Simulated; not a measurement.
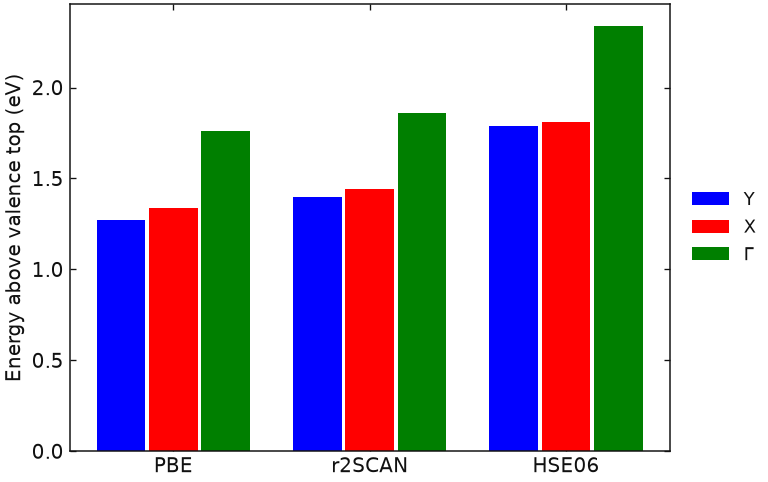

Lowest conduction level at each named k point, counted from the valence-band top at Γ, by several methods on one cell of MoW3Se8, space group Pmm2 (No. 25), 12 atoms in the cell, relaxed with r2SCAN+rVV10; a = 3.30 Å, b = 13.13 Å, c = 5.72 Å, α = 90.00°, β = 90.00°, γ = 90.00°. All runs are without spin-orbit coupling and carry no moments. In reduced coordinates of the cell that was run, Y is (0, 0, −0.5) and X is (−0.5, 0, 0). The smallest gap lies off these points.

```csv
method,program,Y (eV),X (eV),Γ (eV)
PBE,unnamed code,1.27,1.34,1.76
r2SCAN,unnamed code,1.40,1.44,1.86
HSE06,unnamed code,1.79,1.81,2.34
```

Q: One method is left out: PBE0. Predict its row. It was run as: PBE0, built-in PAW set, 4×2×4 k mesh, 420 eV cutoff, fixed occupations.

A: PBE0 keeps the long-range exact exchange that HSE06 screens off, so it lies above HSE06, here by 0.67 eV at Y. PBE0 gives 2.46 eV at Y, 2.47 eV at X and 3.02 eV at Γ, which is +1.19 eV from PBE at Y.

Q: Does PBE0 shift these levels rigidly from PBE?

A: The shifts are +1.19 eV at Y, +1.13 eV at X and +1.26 eV at Γ, and at points that aren't plotted +1.26 eV (Z), +1.20 eV (T), +1.26 eV (S), +1.15 eV (U) and +1.26 eV (R): over the named points that both runs hold, a spread of 0.13 eV on a mean of 1.21 eV, so one shift describes them well.

Q: How do the methods rank at Y?

A: From low to high: PBE 1.27, r2SCAN 1.40, HSE06 1.79, PBE0 2.46 eV.

Settings. PBE: built-in PAW set, 8×2×4 k mesh, 420 eV cutoff, Fermi-Dirac smearing of 0.02 eV. r2SCAN: built-in PAW set, 8×2×4 k mesh, 500 eV cutoff, fixed occupations. HSE06: built-in PAW set, 4×2×4 k mesh, 420 eV cutoff, fixed occupations.

Spin-orbit coupling is left out, which matters for W, Mo and Se. The cell was built by a generator and needn't be a form met in nature. r2SCAN, HSE06 and PBE0: the PAW data sets were made with another functional. LDA, GGA and most meta-GGA functionals understate gaps. HSE06 and PBE0: the k mesh is coarse, so the values aren't converged, least of all with exact exchange. Over all k points computed the smallest gap is 0.95 eV in PBE, 1.07 eV in r2SCAN, 1.44 eV in HSE06 and 2.08 eV in PBE0, from the valence top at Γ to the conduction bottom at a point off the named ones. In reduced coordinates of the cell that was run, Z is (0, −0.5, 0), T is (0, −0.5, −0.5), S is (−0.5, 0, −0.5), U is (−0.5, −0.5, 0) and R is (−0.5, −0.5, −0.5).

Wall-clock times with 12 atoms in the input: PBE band structure, 22 s; r2SCAN single point, 25 s; HSE06 single point, 4 min; PBE0 single point, 4.5 min. They ran on one NVIDIA H100 GPU, with 2 threads of AMD EPYC 7R13 (Zen 3). The times give a sense of scale, and aren't a controlled comparison. The hosts were shared, and the program was a development build.
